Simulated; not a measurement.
# Atomic calculation for Kr²⁺

- system: the Kr²⁺ ion in the configuration [Ar] 3d9 4s2 4p4 4d1.
- method: scalar-relativistic Kohn-Sham, PBE, spin-unpolarised, spherical densities, point nucleus (the in-house radial solver)

## The program's output
```
1s      1   2.0000        -522.06942441
2s      1   2.0000         -70.30652476
2p      1   6.0000         -62.36729273
3s      1   2.0000         -11.29971292
3p      1   6.0000          -8.76390477
3d      1   9.0000          -4.57964088
4s      1   2.0000          -1.90195517
4p      1   4.0000          -1.30603891
4d      1   1.0000          -0.52809016
Etot -2785.0510667828007
Ekin 2849.035542652277
Encl -6668.039418471229
Eh 1128.716300815464
Exc -94.7634917793128
err 3.7010829898886632e-09
it 14
```

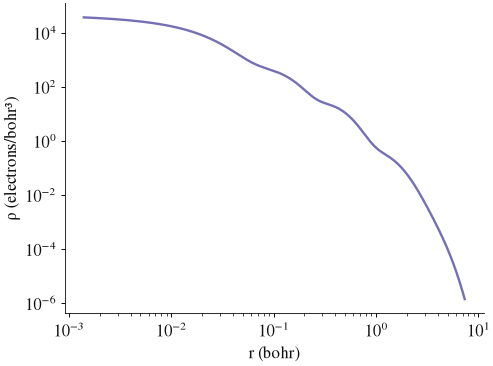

**Figure 1.** The electron density ρ(r) on a logarithmic scale. The density falls from 37000 electrons/bohr³ at the inner end (r = 0.0014 bohr) to 0.001 at r = 3.76 bohr, a common measure of the size of an atom or ion. The highest occupied orbital, 4d (⟨r⟩ = 2.45 bohr, −14.4 eV), is also the most diffuse and sets the fall-off far out: over the last part drawn ln ρ falls by 1.8 per bohr, against 2√(−2ε) = 2.1 for the pure exponential. The steps in the slope mark the shells; the radial density has its minima at 0.060 and 0.27 bohr.

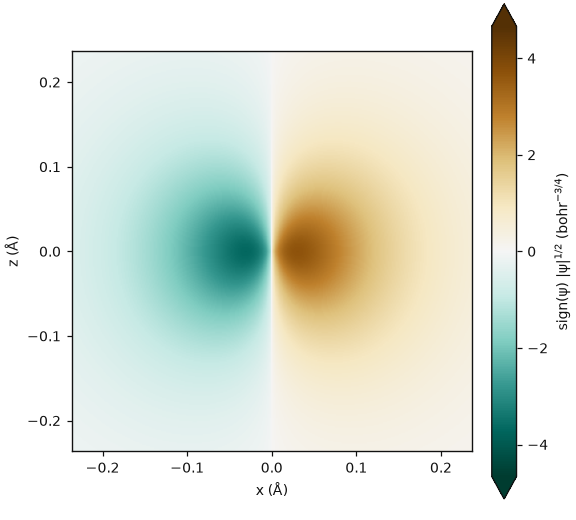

**Figure 2.** One occupied orbital is shown. In the xz plane through the nucleus, the colour gives the signed square root of ψ. (1 bohr = 0.529 Å.) The radial function comes from the spherical calculation and is multiplied by a real spherical harmonic; the overall sign is chosen so that the largest lobe of P(r) is positive; at the scalar-relativistic level it is the large component. It is 2p(x). It has the nodal plane yz and no radial node. The maximum of P² lies at 0.123 bohr, ⟨r⟩ = 0.160 bohr, 90 % of the charge lies within 0.261 bohr, and the eigenvalue is −1697 eV, with 6 electrons in the shell.

## Input file
```
Z 36
configuration [Ar] 3d9 4s2 4p4 4d1
relativity scalar-relativistic
functional pbe,pbe
spin unpolarised
nucleus point
c 137.035999084
```

Energies in input and log are in hartree, lengths in bohr.

## Key numbers

```
                       quantity                      value
                        outcome                  converged
                   total energy         −2785.0511 hartree
                 kinetic energy          2849.0355 hartree
        electron–nucleus energy         −6668.0394 hartree
                 Hartree energy          1128.7163 hartree
    exchange–correlation energy         −94.763492 hartree
radius at density 0.001 e/bohr³                  3.76 bohr
                 SCF iterations                         14
                       hardware  1 CPU thread, shared host
```

Time and hardware: the run behind this took 0.11 s of wall time on one thread (processor not recorded).
